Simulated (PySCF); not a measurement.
**NMR shielding calculation, with input and output: C$_{4}$H$_{12}$GeO**

System: C$_{4}$H$_{12}$GeO.
Method: GIAO PBE0/pcSseg-1 NMR shielding, non-relativistic, gas phase (PySCF 2.14.0).

The geometry comes from this level: GFN2-xTB. Figures and captions count atoms from 1; the log counts them from 0 in places.

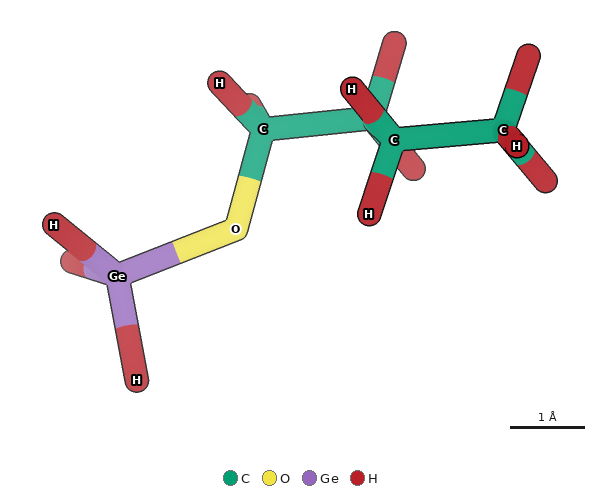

**Figure 1.** The input geometry (stick view, seen at a tilt). Sticks mark near contacts. Bond lengths as drawn: C–C 1.52 to 1.53 Å, C–H 1.09 to 1.10 Å, C–O 1.41 Å, Ge–H 1.49 to 1.51 Å and Ge–O 1.74 Å.

Input:
```
{"job": {"kind": "nmr", "xc": "PBE0", "basis": "pcSseg-1"}, "charge": 0, "multiplicity": 1}
C     -2.807096    -0.480809     0.028892
C     -1.362365    -0.149677    -0.321102
C     -0.640408     0.531330     0.838849
C      0.814644     0.843001     0.504390
O      1.523302    -0.369259     0.340011
Ge     3.149250    -0.536595    -0.259311
H     -2.848250    -1.147334     0.887315
H     -3.301370    -0.968566    -0.808163
H     -3.358003     0.425004     0.273925
H     -1.339390     0.507581    -1.193691
H     -0.826538    -1.064933    -0.576701
H     -0.661467    -0.123552     1.711581
H     -1.144966     1.465409     1.095629
H      0.864123     1.442728    -0.413967
H      1.263849     1.430595     1.315205
H      3.266171    -2.017846    -0.297322
H      3.268035     0.111135    -1.613257
H      4.131718     0.108107     0.681781
```

The first line tells a small driver script what to run in PySCF; the rest is the geometry in Å.

Command:
```bash
OMP_NUM_THREADS=1 python <driver script> task.json out
```

Log:
```
coarse grid: 62984 points
cycle   1  E = -2310.9402614016  dE = -1.937e-01  |g| = 1.114e+00  |ddm| = 3.649e+00
cycle   2  E = -2310.6823826385  dE =  2.579e-01  |g| = 1.582e+00  |ddm| = 1.848e+00
cycle   3  E = -2311.0705893158  dE = -3.882e-01  |g| = 2.879e-01  |ddm| = 1.441e+00
cycle   4  E = -2311.0845680683  dE = -1.398e-02  |g| = 7.035e-02  |ddm| = 2.303e-01
cycle   5  E = -2311.0852024460  dE = -6.344e-04  |g| = 1.020e-02  |ddm| = 5.647e-02
cycle   6  E = -2311.0852219616  dE = -1.952e-05  |g| = 3.289e-03  |ddm| = 1.113e-02
cycle   7  E = -2311.0852243198  dE = -2.358e-06  |g| = 6.904e-04  |ddm| = 2.961e-03
final grid: 133544 points
cycle   8  E = -2311.0850862285  dE = -4.650e-08  |g| = 7.628e-04  |ddm| = 1.876e-03
cycle   9  E = -2311.0850861635  dE =  6.491e-08  |g| = 9.354e-04  |ddm| = 1.432e-03
cycle  10  E = -2311.0850863648  dE = -2.013e-07  |g| = 8.377e-05  |ddm| = 7.856e-04
cycle  11  E = -2311.0850863660  dE = -1.186e-09  |g| = 2.174e-05  |ddm| = 6.903e-05
cycle  12  E = -2311.0850863661  dE = -7.822e-11  |g| = 3.323e-06  |ddm| = 1.878e-05
```

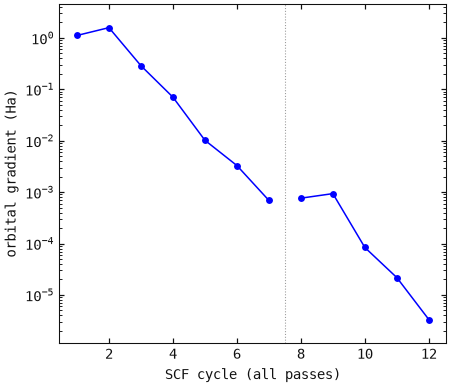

**Figure 2.** Convergence of the self-consistent field: orbital gradient against the SCF cycle. The dotted line marks the change from a coarse to the final integration grid. The first 7 cycles use a coarse grid, the final grid takes over at cycle 8, and the field converges after 12 cycles in all.

```
converged SCF energy = -2311.0850863661

GIAO shielding tensors (ppm)
atom      isotropic    diamagn.    paramagn.     s11        s22        s33       span
  0 C      169.910     245.260     -75.350    159.103    163.014    187.614     28.512
  1 C      162.230     248.173     -85.943    145.681    170.051    170.958     25.277
  2 C      146.588     249.696    -103.108    132.664    142.502    164.599     31.935
  3 C      114.624     244.799    -130.176     86.707    102.991    154.172     67.465
  4 O      328.704     405.195     -76.492    288.835    327.133    370.142     81.307
  5 Ge    1405.154    2755.932   -1350.778   1275.274   1293.506   1646.682    371.409
  6 H       30.814      29.130       1.685     26.544     29.090     36.809     10.264
  7 H       30.418      27.982       2.436     25.701     27.775     37.779     12.078
  8 H       30.816      28.634       2.182     26.660     28.838     36.949     10.289
  9 H       30.722      32.654      -1.932     25.677     30.690     35.799     10.122
 10 H       29.705      33.076      -3.371     23.696     31.127     34.292     10.596
 11 H       30.074      32.554      -2.480     26.151     30.055     34.016      7.865
 12 H       30.509      32.197      -1.688     26.068     29.793     35.667      9.599
 13 H       28.219      32.226      -4.007     23.097     28.747     32.811      9.714
 14 H       27.633      30.420      -2.787     21.996     28.287     32.616     10.619
 15 H       27.062      29.209      -2.147     19.810     23.148     38.229     18.419
 16 H       26.908      28.926      -2.018     20.288     22.923     37.513     17.225
 17 H       26.841      28.216      -1.375     20.215     22.324     37.983     17.768
```

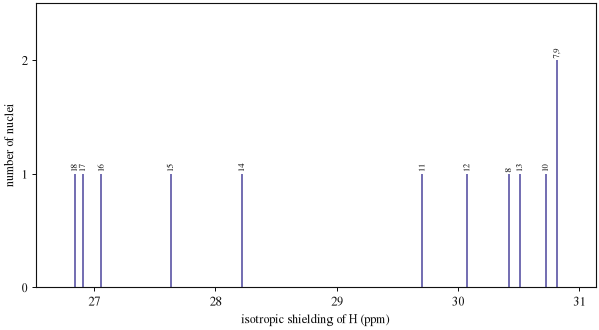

**Figure 3.** Isotropic shieldings of the hydrogen nuclei in this fixed geometry, labelled by atom number; shielding grows to the right, so chemical shift grows to the left. The least shielded is H18 (26.8 ppm), the most shielded H9 (30.8 ppm).

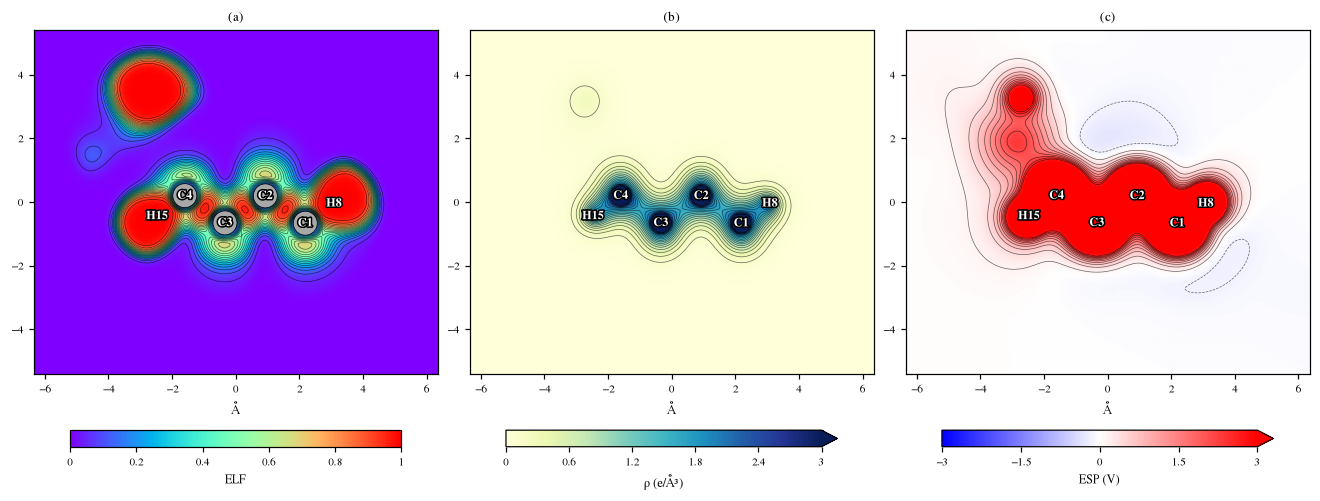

**Figure 4.** (a) ELF; (b) total electron density; (c) molecular electrostatic potential on the plane of atoms C2, C3 and C4. Grey discs, where drawn, cover atomic cores.

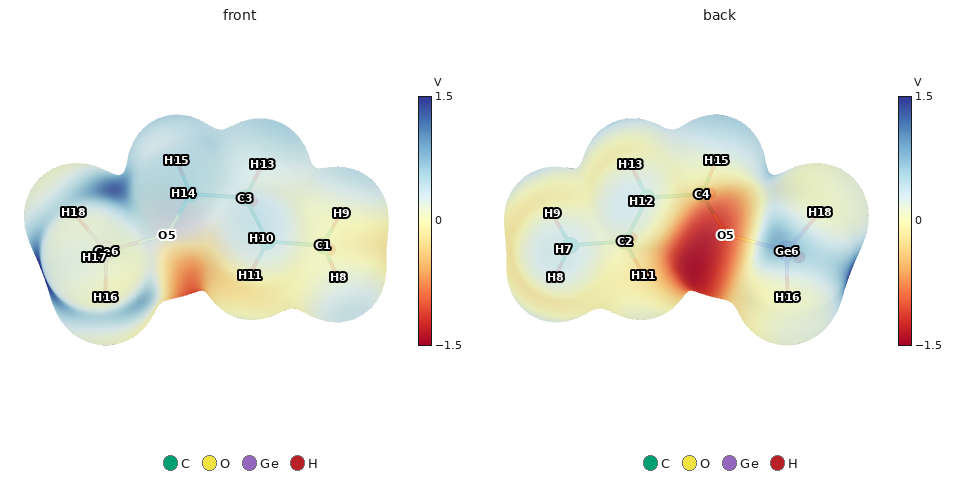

**Figure 5.** The molecular electrostatic potential painted on the density surface at 0.002 e/bohr³, seen face on and from behind; the colour scale runs from red (negative) to blue (positive).

Results in brief:

| quantity | value |
| --- | --- |
| outcome | converged |
| total energy | −2311.085086 hartree |
| HOMO | −7.65 eV |
| LUMO | 0.58 eV |
| dipole moment | 1.02 D |
| isotropic shielding, C | 114.6 to 169.9 ppm |
| isotropic shielding, O | 328.7 ppm |
| isotropic shielding, Ge | 1405.2 ppm |
| isotropic shielding, H | 26.8 to 30.8 ppm |
| hardware | 1 CPU thread, shared host |
| wall time | 35 s |
| peak memory | 0.85 GiB |

Notes:

Spin–orbit coupling is left out, which matters for the heavy atoms.

Hardware: one thread of Arm Neoverse V1. The machine was shared with other jobs.
